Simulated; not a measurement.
## LaP (model cell, started as wurtzite): the cell at rest

Aim: bring LaP (model cell, started as wurtzite) to small forces and stress, as phonons need.

Calculated with an electronic-structure code; DFT PBE, scalar-relativistic, plane waves, PAW.

The structure was built from a prototype and need not be the compound's stable phase.

## Step 1: The starting structure

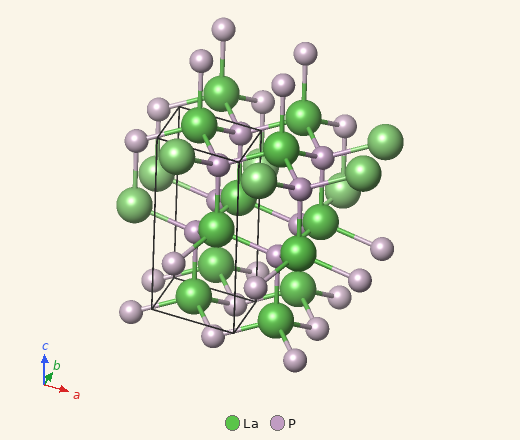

The starting structure, seen slightly off an axis (lanthanum green, phosphorus pink). 2×2×1 cells are drawn. Some periodic images of atoms are drawn too.

## Step 2: A coarse first look

First a cheap look: the gap decides the mesh and the occupations, the pressure tells how far the cell has to move.

input.yaml

```yaml
crystal:
  lattice:
    - [4.57434, 0.0, 0.0]
    - [-2.28717, 3.9615, 0.0]
    - [0.0, 0.0, 7.4699]
  atoms:
    - { symbol: La, position: [0.333333, 0.666667, 0.0] }
    - { symbol: La, position: [0.666667, 0.333333, 0.5] }
    - { symbol: P, position: [0.333333, 0.666667, 0.375] }
    - { symbol: P, position: [0.666667, 0.333333, 0.875] }
kpoints:
  mp_grid: { grid: [6, 6, 4] }
hamiltonian:
  xc: pbe
scf:
  occupations: { method: gaussian, width: 0.1 }
output:
  forces: true
  stress: true
  eigenvalues: true
```

Command:

```console
> dft run input.yaml --threads 4 --pin off --max-ram 7168MiB --backend cpu --events-out ev --progress --plain --runs-dir out
```

Numbers of over 12 decimals in the logs are rounded to 6 here.

Output:

```text
[...]
P = ⅓ Tr σ = 3.5456 GPa (35.456 kbar)
--- Band table (eV; the first three rows and the last of 21) ---
  k-point 0: bands = [... 12 lower, 4.9936, 5.1723, 5.4003, 5.4003, 8.2327, 8.6823, 8.6823, 8.9783]
  k-point 1: bands = [... 12 lower, 5.0101, 5.0101, 5.3194, 5.3194, 8.4703, 8.8342, 8.8342, 8.9752]
  k-point 2: bands = [... 12 lower, 5.1502, 5.1502, 5.1502, 5.1502, 8.8046, 8.8046, 9.1239, 9.1239]
  k-point 20: bands = [... 12 lower, 5.3556, 5.3556, 5.9619, 5.9619, 8.2933, 8.2933, 8.9877, 8.9877]
[key lines of the parts left out:]
SCF converged after 6 iterations
Free energy (F): -14016.157120 eV
Fermi energy:    7.038506 eV
```

Wall time 1.7 s (4 threads of Arm Neoverse V1, shared host); peak memory 0.38 GiB.

Numbers from this step:

```
pressure           : 3.546 GPa
gap on the k-mesh  : 1.443 eV
volume per atom    : 33.84 Å³
direct gap on mesh : 1.706 eV
```

The coarse mesh shows a gap of 1.44 eV and a pressure of 3.5 GPa.

## Step 3: Relaxation, k-mesh 6×6×4, smearing width 0.02 eV

Harmonic phonons are second derivatives at a point where the forces vanish, and they are wanted at zero stress, so atoms and cell are relaxed first.

input.yaml: that of step 2 with these lines changed.

```diff
@@ -15,3 +15,3 @@
 scf:
-  occupations: { method: gaussian, width: 0.1 }
+  occupations: { method: gaussian, width: 0.02 }
 output:
@@ -20 +20,6 @@
   eigenvalues: true
+relax:
+  adjacent_minimum: "off"
+  f_tol: 0.005
+  max_steps: 80
+  cell: { stress_tol: 0.05 }
```

Output:

```text
[...]
Crystal: 4 atoms, lattice volume = 135.364 Å³
Basis set: ecut = 420 eV, 2671 PW (Γ), exchange–correlation on 64×64×100 points (8 copies of the dense FFT grid, shifted against one another)
Bands: 20, of which v1, the nominal top of the filled ones, is band 16 counted from 1 (15 counted from 0)
Symmetry: 12 space group operations
[...]
k-points: 21 of 144 (time reversal used)
[...]
SCF iter   1: F=—  HF=-14016.158704 eV  |F-HF|=—  |Δ(HF+E_count)|=         —  Δρ=1.82e-3  dr2=3.59e-3  ethr=1.77e-3  ⟨swp⟩=8.4  Hψ=2572  notcnv=0
[...]
SCF iter   6: F=-14016.157120 eV  HF=-14016.157120 eV  |F-HF|=7.57e-8  |Δ(HF+E_count)|=   6.90e-7  Δρ=4.45e-6  dr2=4.66e-8  ethr=3.13e-10  ⟨swp⟩=9.0  Hψ=2237  notcnv=0
SCF 1 converged in 6 iterations: F = -14016.157120 eV  dr2 = 4.66e-8
[...]
relax step   1: F+E_penalty+E_count = -14016.15712031 eV  Δ(F+E_penalty+E_count) = +0.000e0 eV  max|allowed force component| = 1.834e-1 eV/Å  Δτ_max = 0.0000 Å  P = +3.546 GPa  Ω = 135.364 Å³  (6 SCF iters, dr2 threshold 1.00e-7 eV, accepted)
Crystal: 4 atoms, lattice volume = 150.226 Å³
Basis set: ecut = 420 eV, 2917 PW (Γ), exchange–correlation on 64×64×100 points (8 copies of the dense FFT grid, shifted against one another)
[...]
iter 1 solved again at ethr=1.28e-4 eV; its pass at ethr=3.10e-3 eV (dr2=4.09e-2 eV) is discarded
[...]
SCF iter   7: F=-14016.277372 eV  HF=-14016.277372 eV  |F-HF|=2.65e-8  |Δ(HF+E_count)|=   9.96e-7  Δρ=2.62e-6  dr2=1.72e-8  ethr=1.25e-9  ⟨swp⟩=10.8  Hψ=2623  notcnv=0
SCF 2 converged in 7 iterations: F = -14016.277372 eV  dr2 = 1.72e-8
relax step   2: F+E_penalty+E_count = -14016.27737201 eV  Δ(F+E_penalty+E_count) = -1.203e-1 eV  max|allowed force component| = 1.094e-2 eV/Å  Δτ_max = 0.0497 Å  P = -1.821 GPa  Ω = 150.226 Å³  energy of the carried Pulay correction = -6.171e-4 eV  (7 SCF iters, dr2 threshold 4.00e-7 eV, accepted)
Crystal: 4 atoms, lattice volume = 145.207 Å³
Basis set: ecut = 420 eV, 2819 PW (Γ), exchange–correlation on 64×64×100 points (8 copies of the dense FFT grid, shifted against one another)
[...]
SCF iter   6: F=-14016.405993 eV  HF=-14016.405993 eV  |F-HF|=1.72e-8  |Δ(HF+E_count)|=   2.81e-7  Δρ=9.30e-6  dr2=2.55e-7  ethr=1.25e-9  ⟨swp⟩=10.2  Hψ=3332  notcnv=0
SCF 3 converged in 6 iterations: F = -14016.405993 eV  dr2 = 2.55e-7
relax step   3: F+E_penalty+E_count = -14016.40599277 eV  Δ(F+E_penalty+E_count) = -1.286e-1 eV  max|allowed force component| = 8.338e-2 eV/Å  Δτ_max = 0.0582 Å  P = -0.890 GPa  Ω = 145.207 Å³  energy of the carried Pulay correction = -4.160e-4 eV  (6 SCF iters, dr2 threshold 4.00e-7 eV, accepted)
[... from here on, the SCF cycles and remarks between the steps are left out ...]
relax step   4: F+E_penalty+E_count = -14016.57031714 eV  Δ(F+E_penalty+E_count) = -1.643e-1 eV  max|allowed force component| = 1.767e-1 eV/Å  Δτ_max = 0.0810 Å  P = -0.969 GPa  Ω = 142.218 Å³  energy of the carried Pulay correction = -2.928e-4 eV  (7 SCF iters, dr2 threshold 4.00e-7 eV, accepted)
relax step   5: F+E_penalty+E_count = -14016.78015073 eV  Δ(F+E_penalty+E_count) = -2.098e-1 eV  max|allowed force component| = 3.459e-1 eV/Å  Δτ_max = 0.0780 Å  P = -0.291 GPa  Ω = 137.237 Å³  energy of the carried Pulay correction = -8.149e-5 eV  (7 SCF iters, dr2 threshold 4.00e-7 eV, accepted)
relax step   6: F+E_penalty+E_count = -14017.01341992 eV  Δ(F+E_penalty+E_count) = -2.333e-1 eV  max|allowed force component| = 1.954e-1 eV/Å  Δτ_max = 0.1346 Å  P = -0.622 GPa  Ω = 135.751 Å³  energy of the carried Pulay correction = -1.693e-5 eV  (7 SCF iters, dr2 threshold 4.00e-7 eV, accepted)
relax step   7: F+E_penalty+E_count = -14016.96892118 eV  Δ(F+E_penalty+E_count) = +4.450e-2 eV  max|allowed force component| = 2.844e-1 eV/Å  Δτ_max = 0.1132 Å  P = +1.458 GPa  Ω = 132.136 Å³  energy of the carried Pulay correction = +1.431e-4 eV  (7 SCF iters, dr2 threshold 4.00e-7 eV, rejected (line search))
relax step   8: F+E_penalty+E_count = -14017.03772349 eV  Δ(F+E_penalty+E_count) = -2.430e-2 eV  max|allowed force component| = 1.208e-2 eV/Å  Δτ_max = 0.0608 Å  P = +0.151 GPa  Ω = 133.806 Å³  energy of the carried Pulay correction = +6.862e-5 eV  (9 SCF iters, accepted)
relax step   9: F+E_penalty+E_count = -14017.03798601 eV  Δ(F+E_penalty+E_count) = -2.625e-4 eV  max|allowed force component| = 2.226e-3 eV/Å  Δτ_max = 0.0037 Å  P = -0.005 GPa  Ω = 134.185 Å³  energy of the carried Pulay correction = +5.185e-5 eV  (5 SCF iters, dr2 threshold 7.80e-8 eV, accepted)
relax step  10: F+E_penalty+E_count = -14017.04455818 eV  Δ(F+E_penalty+E_count) = -6.572e-3 eV  max|allowed force component| = 2.204e-3 eV/Å  Δτ_max = 0.0000 Å  P = +0.091 GPa  Ω = 134.185 Å³  stress off target by 1.31e-1 GPa  SCF on the basis re-selected at this cell (its energy is not comparable with the rows above)  (7 SCF iters)
relax step  11: F+E_penalty+E_count = -14017.04466498 eV  Δ(F+E_penalty+E_count) = -1.068e-4 eV  max|allowed force component| = 2.047e-4 eV/Å  Δτ_max = 0.0007 Å  P = +0.006 GPa  Ω = 134.413 Å³  energy of the carried Pulay correction = -9.119e-6 eV  (5 SCF iters, dr2 threshold 4.27e-8 eV, accepted)
[...]
SCF iter   1: F=—  HF=-14017.044641 eV  |F-HF|=—  |Δ(HF+E_count)|=         —  Δρ=1.93e-6  dr2=8.46e-9  ethr=1.52e-7  ⟨swp⟩=5.0  Hψ=3911  notcnv=0
eigensolver tolerance schedule: the retry pair's looser diagonalisation over-reported the residual by 5760.99 of it (diagonalisation noise at 0.40 of the residual, at the tolerance the schedule requests for it); recorded, not acted on — ethr = c·dr2/N_el stays at c = 1.0e-1
[...]
SCF iter   2: F=—  HF=-14017.044673 eV  |F-HF|=—  |Δ(HF+E_count)|=   3.15e-5  Δρ=1.13e-6  dr2=3.51e-9  ethr=2.65e-11  ⟨swp⟩=3.9  Hψ=1129  notcnv=0
[...]
SCF iter   5: F=-14017.044673 eV  HF=-14017.044673 eV  |F-HF|=4.73e-11  |Δ(HF+E_count)|=  7.46e-11  Δρ=9.25e-8  dr2=5.76e-12  ethr=1.00e-12  ⟨swp⟩=9.1  Hψ=2017  notcnv=0
SCF 12 converged in 5 iterations: F = -14017.044673 eV  dr2 = 5.76e-12
relax step  12: F+E_penalty+E_count = -14017.04467265 eV  Δ(F+E_penalty+E_count) = -7.673e-6 eV  max|allowed force component| = 2.200e-4 eV/Å  Δτ_max = 0.0000 Å  P = +0.006 GPa  Ω = 134.413 Å³  stress off target by 6.64e-3 GPa  SCF on the basis re-selected at this cell (its energy is not comparable with the rows above)  (5 SCF iters)
[...]
SCF converged after 5 iterations
Free energy (F): -14017.044673 eV
[...]
Internal energy: -14017.044673 eV  (E = F + TS)
E sigma→0 (E₀):  -14017.044673 eV
Fermi energy:    6.924337 eV
[...]
--- Forces (eV/Å), atoms counted from 1 ---
  atom   1  La    -0.00000000    -0.00000000    -0.00021998
  atom   2  La     0.00000000     0.00000000    -0.00021998
  atom   3  P     -0.00000000    -0.00000000     0.00022002
  atom   4  P      0.00000000     0.00000000     0.00022002
  max |Σ_I F_I| component: 9.43e-8 eV/Å
--- Stress (GPa, compression-positive) ---
        0.006639       0.000000      -0.000000
        0.000000       0.006639       0.000000
       -0.000000       0.000000       0.004271
  P = ⅓ Tr σ = 0.0059 GPa (0.059 kbar)
--- Band table (eV; the first three rows and the last of 21) ---
  k-point 0: bands = [... 12 lower, 5.3142, 5.3142, 6.0552, 6.8042, 8.0887, 8.0887, 8.4402, 9.1689]
  k-point 1: bands = [... 12 lower, 5.1972, 5.1972, 5.3657, 5.6908, 8.5246, 8.5246, 8.5903, 9.1901]
  k-point 2: bands = [... 12 lower, 5.0470, 5.0470, 5.0470, 5.0470, 8.9311, 8.9311, 9.0664, 9.0664]
  k-point 20: bands = [... 12 lower, 5.4656, 5.4656, 5.8416, 5.8416, 8.2866, 8.2866, 8.9874, 8.9874]
--- Relaxed structure (10 steps of the walk, 9 accepted, 2 SCFs on fresh bases) ---
  F+E_penalty+E_count = -14017.04467265 eV   max|allowed force component| = 2.200e-4 eV/Å   (the final SCF, on the basis selected at the relaxed cell)
  cell:  # Å, volume = 134.4134 Å³
    - [5.079002, 0, -2.1386531488105634e-17]
    - [-2.539501, 4.398545, 1.0693265744052815e-17]
    - [-3.492419531527857e-17, 0, 6.016653]
  atoms:
    - { symbol: La, position: [0.333333, 0.666667, -0.062489] }
    - { symbol: La, position: [0.666667, 0.333333, 0.437511] }
    - { symbol: P, position: [0.333333, 0.666667, 0.437489] }
    - { symbol: P, position: [0.666667, 0.333333, 0.937489] }
```

It took 30 s on 4 threads; peak memory 0.43 GiB.

The steps of the relaxation:

```csv
step,energy less that of the first step (eV),largest force component (eV/Å),pressure (GPa),volume (Å³)
1,0.0000,0.1834,3.55,135.36
2,-0.1203,0.0109,-1.82,150.23
3,-0.2489,0.0834,-0.89,145.21
4,-0.4132,0.1767,-0.97,142.22
5,-0.6230,0.3459,-0.29,137.24
6,-0.8563,0.1954,-0.62,135.75
7,-0.8118,0.2844,1.46,132.14
8,-0.8806,0.0121,0.15,133.81
9,-0.8809,0.0022,0.00,134.19
10*,-0.8874,0.0022,0.09,134.19
11,-0.8875,0.0002,0.01,134.41
12*,-0.8876,0.0002,0.01,134.41
```

Relaxation steps marked * repeat the geometry before them on a plane-wave basis chosen anew for their cell, so energy and pressure can jump there. Relaxation step 7 was tried and not accepted.

Forces are held to the 12 operations that the run works with; a distortion that breaks them can't arise in this run.

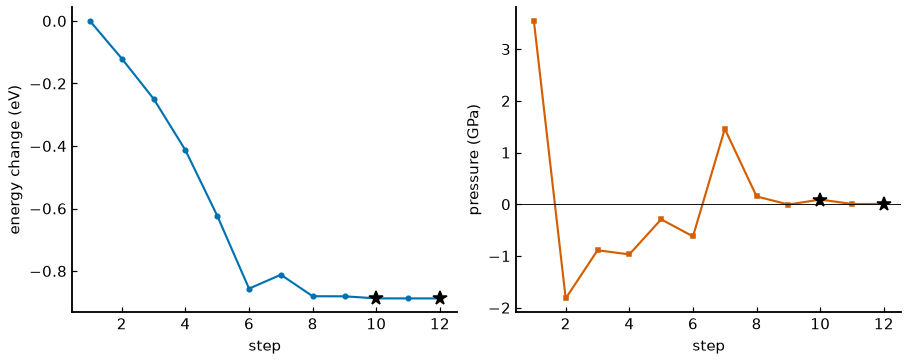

Energy and pressure along the relaxation. Stars mark steps on a basis chosen anew.

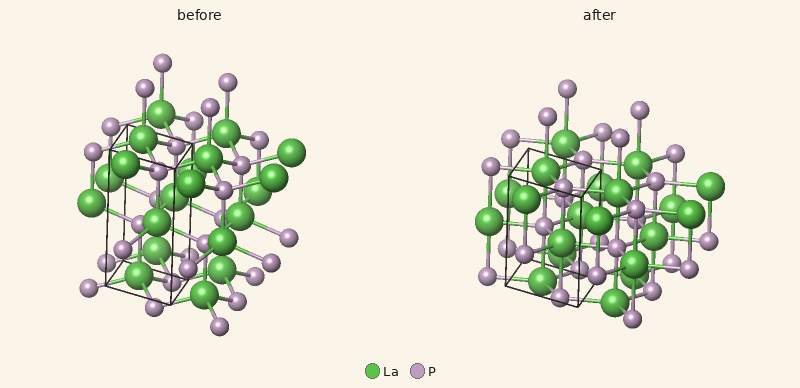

Before and after, at one scale.

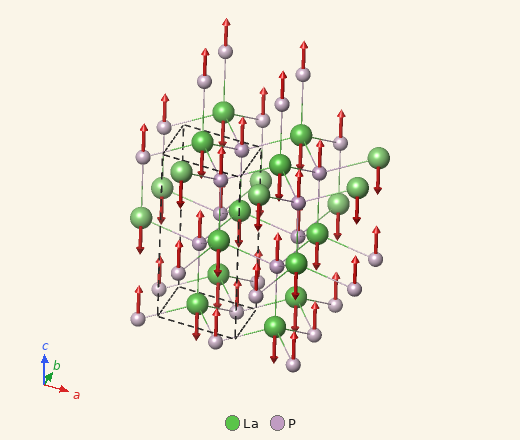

Displacements in the relaxation, exaggerated, measured against the changing cell; the longest in the cell stands for 0.38 Å. 2×2×1 cells are drawn. Some periodic images of atoms are drawn too.

```csv
cell as run,before,after,change
a (Å),4.574,5.079,+11.0 %
b (Å),4.574,5.079,+11.0 %
c (Å),7.470,6.017,-19.5 %
volume (Å³/atom),33.84,33.60,-0.7 %
```

The atoms that moved most (Å, as changes of fractional coordinates times the final cell):

```csv
atom,dx,dy,dz,length
P3,0.000,0.000,0.376,0.376
La1,0.000,0.000,-0.376,0.376
La2,0.000,0.000,-0.376,0.376
P4,0.000,0.000,0.376,0.376
```

The relaxed structure:

```xyz
4
Lattice="5.0790 0.0000 0.0000 -2.5395 4.3985 0.0000 0.0000 0.0000 6.0167" Properties=species:S:1:pos:R:3 pbc="T T T"
La    0.0000    2.9324   -0.3760
La    2.5395    1.4662    2.6324
P     0.0000    2.9324    2.6322
P     2.5395    1.4662    5.6405
```

This step gave:

| Quantity | Value |
| --- | --- |
| pressure | 0.005850 GPa |
| gap on the k-mesh | 0.2414 eV |
| volume per atom | 33.60 Å³ |
| direct gap on mesh | 0.4062 eV |

In this step the volume went from 33.84 to 33.60 Å³/atom.

## Step 4: Relaxation, k-mesh 9×9×6, smearing width 0.01 eV

The relaxation is repeated from its end, on the mesh and smearing that suit the cell and gap now reached.

input.yaml

```yaml
crystal:
  lattice:
    - [5.079002459, 0.0, 0.0]
    - [-2.5395012295, 4.3985451553, 0.0]
    - [0.0, 0.0, 6.016653131]
  atoms:
    - { symbol: La, position: [0.3333333333, 0.6666666667, -0.062489312] }
    - { symbol: La, position: [0.6666666667, 0.3333333333, 0.437510688] }
    - { symbol: P, position: [0.3333333333, 0.6666666667, 0.437489312] }
    - { symbol: P, position: [0.6666666667, 0.3333333333, 0.937489312] }
kpoints:
  mp_grid: { grid: [9, 9, 6] }
hamiltonian:
  xc: pbe
scf:
  occupations: { method: gaussian, width: 0.01 }
output:
  forces: true
  stress: true
  eigenvalues: true
  write_density: true
  write_potential: true
  elf: true
  volumetric_format: npy
relax:
  adjacent_minimum: "off"
  f_tol: 0.005
  max_steps: 80
  cell: { stress_tol: 0.05 }
```

Output:

```text
[...]
Crystal: 4 atoms, lattice volume = 134.413 Å³
Basis set: ecut = 420 eV, 2631 PW (Γ), exchange–correlation on 72×72×90 points (8 copies of the dense FFT grid, shifted against one another)
Bands: 20, of which v1, the nominal top of the filled ones, is band 16 counted from 1 (15 counted from 0)
Symmetry: 12 space group operations
[...]
k-points: 48 of 486 (time reversal used)
[...]
--- Relaxed structure (1 steps of the walk, 1 accepted, 1 SCFs on fresh bases) ---
[...]
cell:  # Å, volume = 134.4134 Å³
    - [5.079002, 0.0, 0.0]
    - [-2.539501, 4.398545, 0.0]
    - [0.0, 0.0, 6.016653131]
  atoms:
    - { symbol: La, position: [0.333333, 0.666667, -0.062489312] }
    - { symbol: La, position: [0.666667, 0.333333, 0.437510688] }
    - { symbol: P, position: [0.333333, 0.666667, 0.437489312] }
    - { symbol: P, position: [0.666667, 0.333333, 0.937489312] }
[key lines of the parts left out:]
SCF converged after 5 iterations
Free energy (F): -14017.047730 eV
Fermi energy:    6.924639 eV
P = ⅓ Tr σ = -0.0085 GPa (-0.085 kbar)
```

Wall time 10 s (4 threads); peak memory 0.48 GiB.

Little changed from the start: no atom moved by 0.005 Å and no cell edge by 0.1 %.

Numbers from this step:

```yaml
pressure: -0.008543 GPa
gap_on_the_k_mesh: 0.2419 eV
direct_gap_on_mesh: 0.4077 eV
```

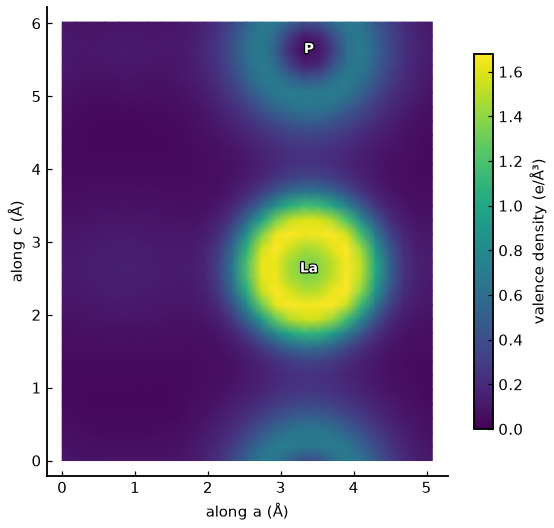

Valence density in the ac plane at fractional y = 0.333, with atoms of La and P within 0.2 Å of it. It is the smooth field of the valence electrons, not physical close to the nuclei.

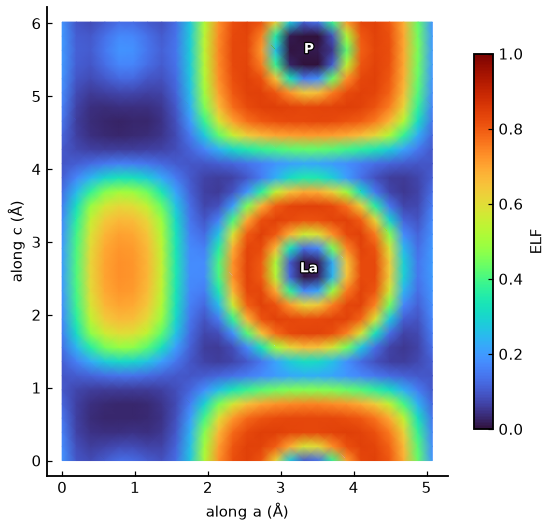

ELF in the ac plane at fractional y = 0.333, with atoms of La and P within 0.2 Å of it. It is the smooth field of the valence electrons, not physical close to the nuclei.

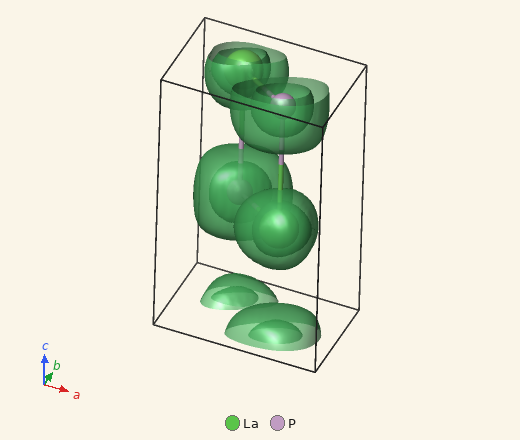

Surface of ELF = 0.8.

[end of part 1 of 2]

[Logs are printed without paths, hosts, clocks, repeated set-up lines and the standing remarks that a program may print on its own settings, such as how far it seeks lower states.]

[Hosts, paths, dates, database ids (printed as entryN), source tags and the programs' standing remarks are cut or masked in the printed files.]
